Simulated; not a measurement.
# STM images of CO₂ on blue phosphorene, hollow site

Constant-current images of CO₂ on blue phosphorene, hollow site, simulated with r²SCAN-D4, 6 × 6 k-points in the plane, at a sample bias of −2.5 V and +2.5 V. Heights count from the topmost atom.

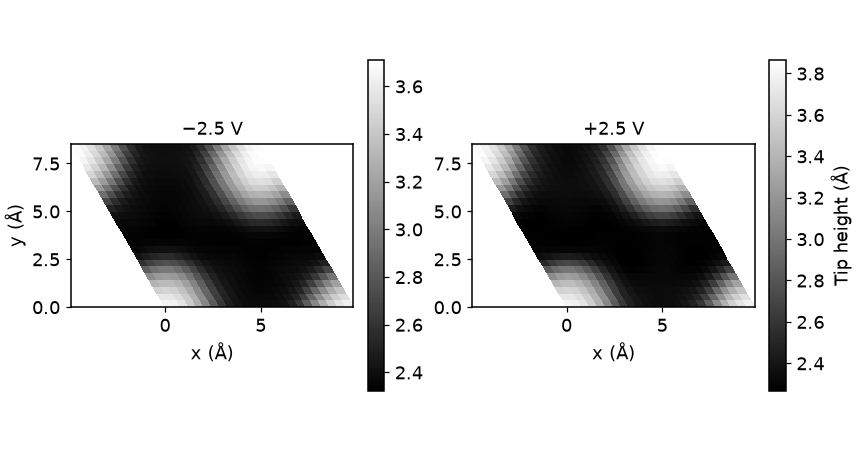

At −2.5 V, where electrons tunnel out of filled states of the sample, the tip stands highest over a C atom of the outermost layer, and its height varies by 1.39 Å. At +2.5 V, where electrons tunnel into empty states of the sample, the tip stands highest over a C atom of the outermost layer, and its height varies by 1.60 Å. Both polarities show the maximum at the same kind of site. The images rest on the density of states at the tip's centre (Tersoff–Hamann), without a real tip's shape or forces.

Measured cost: 5.4 min on 4 threads of Intel Xeon Platinum 8259CL at 2.50GHz (Skylake/Cascade Lake), shared host (SCF and DOS, r2SCAN-D4, P18CO2, 21 atoms, k-mesh 6×6×1, cutoff 500 eV).
